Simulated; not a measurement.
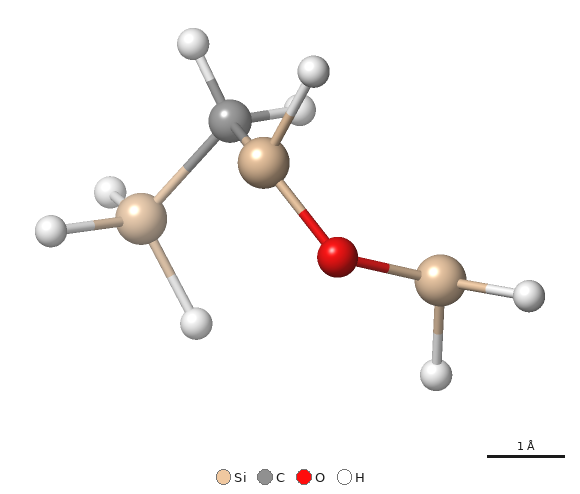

This is the input geometry for a relaxation of CH8OSi3. The picture is a ball-and-stick view, seen at a tilt.

The run was meant to prepare an end point of a later path (inversion) calculation, from a guessed geometry; whether the relaxed structure still is that end point isn't judged here.

Level of theory: RKS PBE0/def2-SVP.

Input
```yaml
crystal:
  periodic: [false, false, false]
  atoms:
    - { symbol: Si, position_ang: [-1.1505, -1.4736, -0.6267] }
    - { symbol: C, position_ang: [-0.2203, -0.7784, 0.7778] }
    - { symbol: Si, position_ang: [1.3979, -0.25, 0.0569] }
    - { symbol: O, position_ang: [1.4816, 1.0316, -0.8536] }
    - { symbol: Si, position_ang: [0.7704, 2.4207, -0.5855] }
    - { symbol: H, position_ang: [-1.4844, -0.3717, -1.6595] }
    - { symbol: H, position_ang: [-0.4741, -2.5658, -1.2856] }
    - { symbol: H, position_ang: [-2.4637, -1.9204, -0.1491] }
    - { symbol: H, position_ang: [-0.0578, -1.5423, 1.5694] }
    - { symbol: H, position_ang: [-0.7195, 0.0571, 1.3028] }
    - { symbol: H, position_ang: [2.3683, -0.0152, 1.2119] }
    - { symbol: H, position_ang: [-0.24925, 2.76488, -1.58895] }
    - { symbol: H, position_ang: [1.73144, 3.55016, -0.62177] }
basis:
  gaussian: { orbitals: def2-SVP }
hamiltonian:
  xc: pbe0
relax:
  f_tol: 0.015
  max_steps: 40
output:
  orbitals: {}
```

Run as
```bash
dft run input.yaml --threads 2 --pin off --max-ram 3072MiB --backend cpu --events-out ev --progress --plain --runs-dir out
```

**Predict the outcome.**

After 19 accepted moves (20 points after the start) the energy has fallen by 346.2 kJ/mol. Largest force component: 4.9 eV/Å at the start, 0.014 eV/Å at the end. The line search rejected the trial step at point 11 of the run, counted from 0. Si3 moves most after the best rigid fit: 0.94 Å. Largest moves by element: Si 0.94 Å, H 0.72 Å, O 0.49 Å, C 0.11 Å. Some distances before and after: Si3–Si5 2.818 → 2.214 Å, Si3–O4 1.574 → 1.721 Å, O4–Si5 1.583 → 1.724 Å, Si1–C2 1.822 → 1.890 Å. New bonds form: Si3–Si5 (2.82 → 2.21 Å). Among the angles between lasting bonds that change: Si3–O4–Si5 126.3° → 80.0°, Si1–C2–Si3 104.8° → 114.0°, O4–Si3–H11 106.2° → 112.9°. Cost: 64 s on 2 threads of Intel(R) Xeon(R) Platinum 8375C CPU @ 2.90GHz (Ice Lake), with other jobs on the host, peak memory 0.32 GiB.

Final geometry:

```xyz
13

Si   -1.2230   -1.2655   -0.6594
C    -0.2232   -0.8148    0.8797
Si    1.0978    0.4702    0.5771
O     1.5918    0.5999   -1.0664
Si    0.9333    2.1752   -0.8252
H    -1.8015   -0.0341   -1.2770
H    -0.3661   -1.9642   -1.6593
H    -2.3486   -2.1721   -0.2747
H     0.2461   -1.7287    1.2848
H    -0.9132   -0.4407    1.6562
H     2.2465    0.3349    1.5200
H    -0.2478    2.4740   -1.6836
H     1.9379    3.2729   -0.9241
```

The end point in the same view:

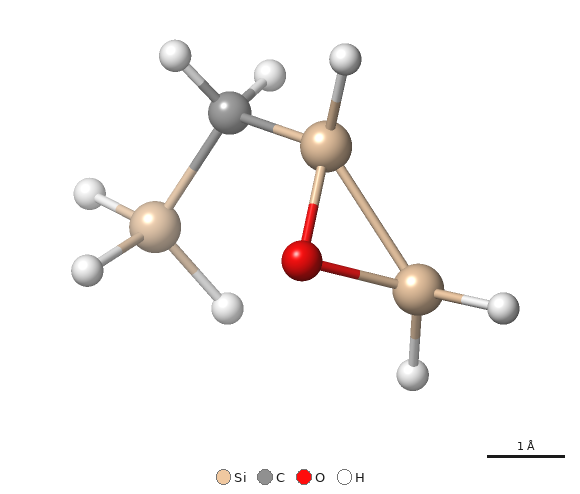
